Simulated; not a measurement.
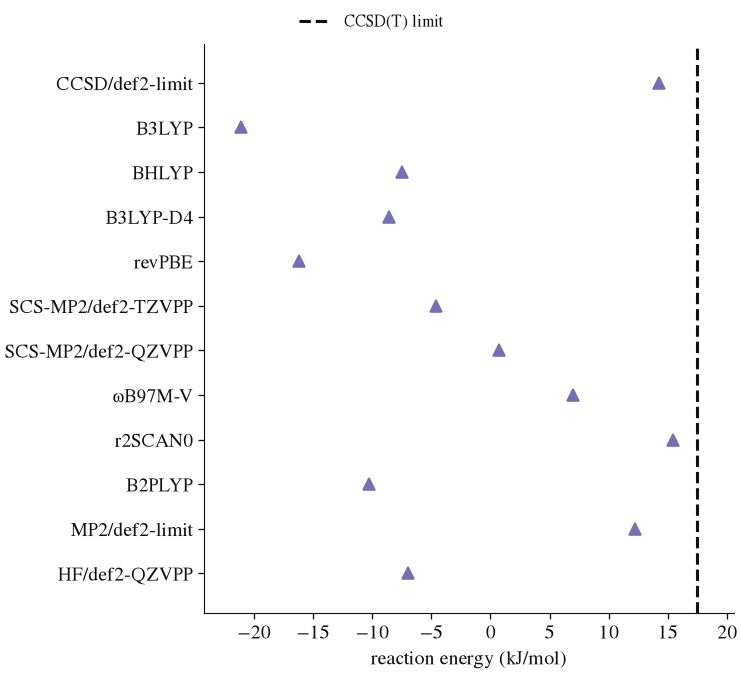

Electronic reaction energy of CH₆F₂GeOSn (C[O][Sn]([F])([F])[GeH3]) → CH₃FOSn (C[O][Sn][F]) [singlet] + GeH₃F ([F][GeH3]) (SMILES in brackets) at several levels (functionals in def2-TZVPP unless a basis is named), isolated molecules at PBE0-D4 triple-zeta geometries, minima by their frequencies, no zero-point or thermal terms. The line is frozen-core CCSD(T) at the basis limit (MP2 extrapolated from triple and quadruple zeta, plus CCSD(T) less MP2 in a smaller set). B2PLYP holds a correlation term that converges slowly with the basis, so part of the distance to the limit is basis error. No dispersion term is added to B3LYP, BHLYP, revPBE, r2SCAN0 and B2PLYP. The distance of SCS-MP2/def2-TZVPP and SCS-MP2/def2-QZVPP to the limit includes basis error. Core potentials past Kr. The limit lies 8.0 kJ/mol from CCSD(T)/def2-TZVPP, so the line itself is uncertain by a part of that.

Which level comes closest to the line (CCSD(T) limit), and which misses most?

Answer. Closest r2SCAN0 (15.5 kJ/mol), against 17.5 kJ/mol; farthest B3LYP (−21.1 kJ/mol).

What range do the values span, the line included?

Answer. From −21.1 kJ/mol (B3LYP) to 17.5 kJ/mol (CCSD(T) limit).

Caveats: no scalar relativity up to krypton; outer-core shells are correlated without core-valence functions, which makes the correlated values less sure; spin-orbit coupling is left out, and with Sn it can shift these values; one conformer of each flexible molecule.
